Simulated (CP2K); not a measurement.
# A look at 70SiO₂–30Na₂O (mol %) glass

A 70SiO₂–30Na₂O (mol %) glass at 2.49 g/cm³. 120 atoms were held at 4000 K as a melt, then quenched to 300 K at 60 K/ps, with the pair potential of Pedone and co-workers (2006). After that cell and atoms were relaxed with PBE in CP2K. The frame is the periodic cell; solids at its faces reach over the edge.

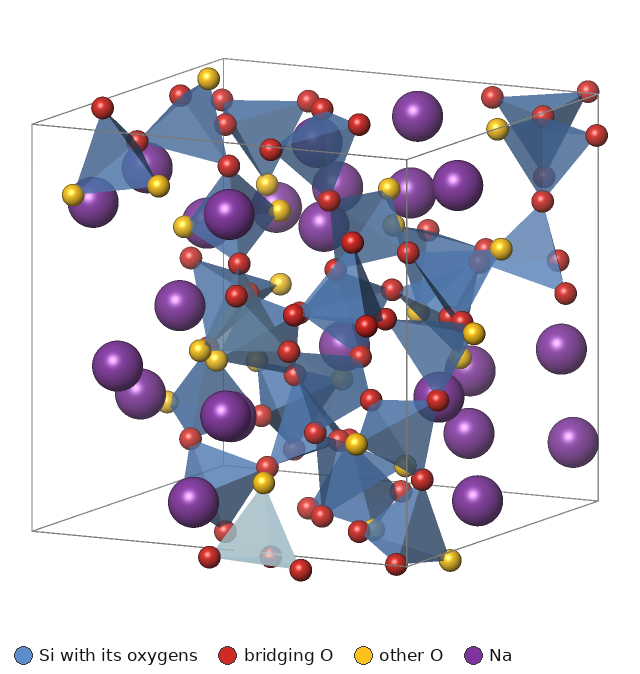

Each solid has a Si atom inside and that atom's oxygens at its corners. 44 of the 68 oxygens (red) bridge: they belong to two or more such atoms. The other 24 (yellow) don't. Neighbouring polyhedra share one corner each, never an edge. From a yellow oxygen the nearest Na is 2.2 Å away on average, from a red one 2.8 Å: Na sits where the network is cut.

Unless a measurement is named, the values are calculated.

The run (CP2K, relaxation, PBE, Na6Si7O17, 120 atoms, k-mesh 1×1×1, basis DZVP-MOLOPT-SR-GTH) took 23 min on 8 MPI ranks of Arm Neoverse V1, shared host.
